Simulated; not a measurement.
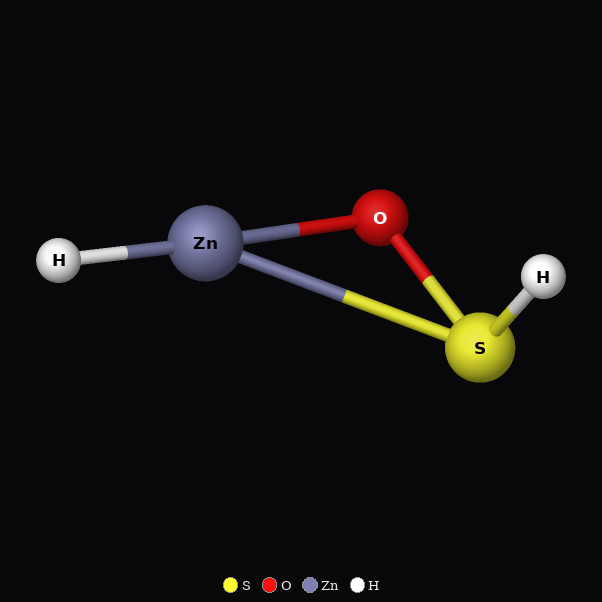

The geometry was computed by an optimisation with PBE0-D4/def2-TZVP. No frequency run is at hand to confirm it as a minimum. Properties computed with RKS PBE0-D4/def2-TZVPP.

What does the calculation give?

The species is H2OSZn.
- HOMO energy (Kohn–Sham orbital): −6.35 eV
- LUMO energy (Kohn–Sham orbital): −0.95 eV
- HOMO–LUMO gap: 5.40 eV

Time and hardware: the PBE0-D4/def2-TZVPP run behind this (5 atoms in its input) took 3 s (wall time) on 2 threads of Arm Neoverse V1. The host was shared, so the time is rough. The program was a development build.
